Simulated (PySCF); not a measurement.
```
atom    x (Å)    y (Å)    z (Å)
   O   2.5172   0.7484   0.8961
  Si   1.3896   0.5325  -0.2662
   C   0.5711  -1.2013  -0.2117
   C  -0.9151  -1.0366  -0.5348
   C  -1.5740   0.0236   0.3532
  Si  -0.5495   1.6426   0.2792
   H   3.2794   0.1799   0.9735
   H   2.0413   0.6940  -1.5767
   H   1.0130  -1.9181  -0.9050
   H   0.6703  -1.6312   0.7886
   H  -1.4342  -1.9936  -0.4184
   H  -1.0180  -0.7387  -1.5825
   H  -2.6095   0.1665   0.0436
   H  -1.6065  -0.3483   1.3796
   H  -0.6888   2.3753   1.5432
   H  -1.0937   2.5141  -0.7731
```

Geometry: GFN2-xTB.

These are results of CAM-B3LYP/def2-SVPD, SCF density, gas phase in PySCF 2.14.0, not measurements.

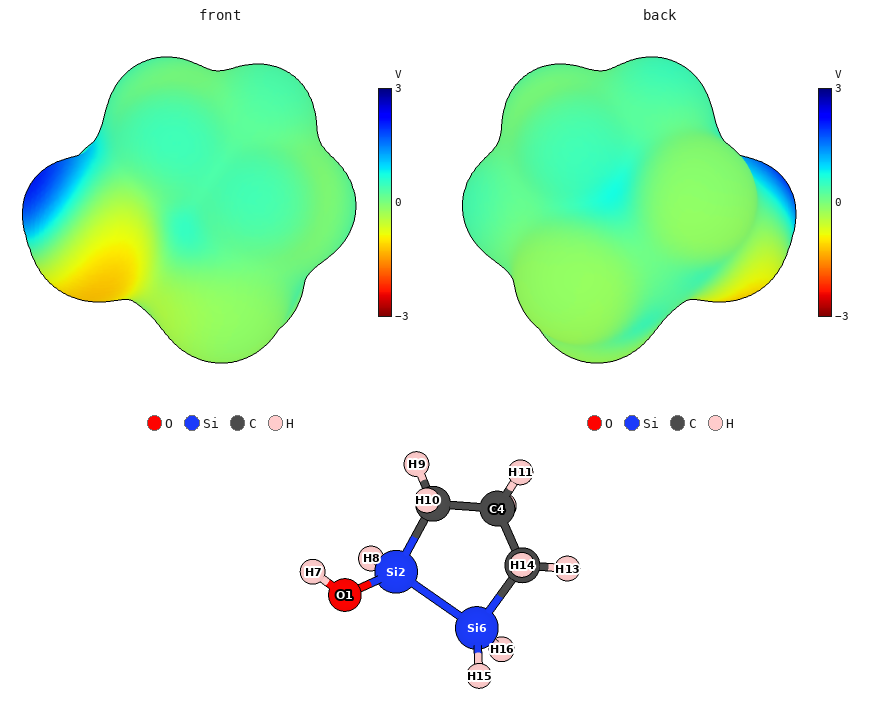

C₃H₁₀OSi₂. The electrostatic potential painted on the density surface at 0.001 e/bohr³, seen from the front and from behind; the colour scale runs from red (negative) to blue (positive). The bare structure is drawn below in the same view.

> Where is the surface potential most negative and most positive?

The most negative region (about −1.2 V) lies over O1, the most positive (about +2.0 V) over H7. O1 is a likely acceptor of a hydrogen bond.

Cost: the TDDFT CAM-B3LYP/def2-SVPD run behind this (16 atoms in its input) needed 50 s on one thread of Arm Neoverse V2, with a peak memory of 0.97 GiB. The host was shared with other jobs.
